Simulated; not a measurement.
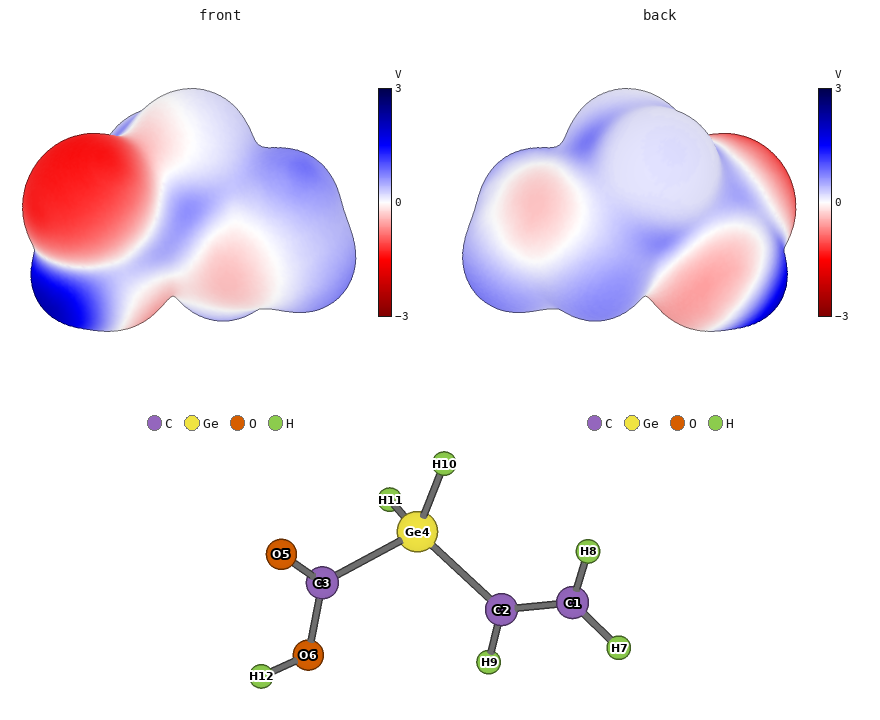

The picture shows: C₃H₆GeO₂. The electrostatic potential painted on the density surface at 0.001 e/bohr³, seen from the front and from behind; the colour scale runs from red (negative) to blue (positive). The bare structure is drawn below in the same view.

Geometry: B3LYP-D3(BJ)/def2-SVP.

All numbers below come from isolated molecule in a Gaussian basis; Kohn-Sham density functional theory, functional PBE0.

```json
{"atom": "C", "x (Å)": "-1.3360", "y (Å)": "0.8448", "z (Å)": "0.2442"}
{"atom": "C", "x (Å)": "-0.6922", "y (Å)": "-0.1200", "z (Å)": "0.9108"}
{"atom": "C", "x (Å)": "2.1835", "y (Å)": "-0.2573", "z (Å)": "2.3716"}
{"atom": "Ge", "x (Å)": "0.2381", "y (Å)": "0.1832", "z (Å)": "2.5902"}
{"atom": "O", "x (Å)": "3.1060", "y (Å)": "0.3811", "z (Å)": "2.8062"}
{"atom": "O", "x (Å)": "2.3494", "y (Å)": "-1.3994", "z (Å)": "1.6670"}
{"atom": "H", "x (Å)": "-1.8425", "y (Å)": "0.6514", "z (Å)": "-0.7084"}
{"atom": "H", "x (Å)": "-1.3892", "y (Å)": "1.8741", "z (Å)": "0.6168"}
{"atom": "H", "x (Å)": "-0.6606", "y (Å)": "-1.1339", "z (Å)": "0.4938"}
{"atom": "H", "x (Å)": "0.1354", "y (Å)": "1.6593", "z (Å)": "3.0067"}
{"atom": "H", "x (Å)": "-0.2934", "y (Å)": "-0.7411", "z (Å)": "3.7053"}
{"atom": "H", "x (Å)": "3.3111", "y (Å)": "-1.5620", "z (Å)": "1.6060"}
```

Where is the surface potential most negative and most positive?

Answer. The most negative region (about −1.4 V) lies over O5, the most positive (about +2.0 V) over H12. O5 is a likely acceptor of a hydrogen bond.

What dipole moment does the calculation give?

Answer. Its dipole moment is 2.07 D.

Run time: the run behind this (12 atoms in its input) took 5.4 s of wall time on 4 threads of Arm Neoverse V1. Command: `dft run input.yaml --threads 4 --pin off --max-ram 7830MiB --events-out events.jsonl --progress --plain --runs-dir runs`. The host was shared, and the program was a development build.
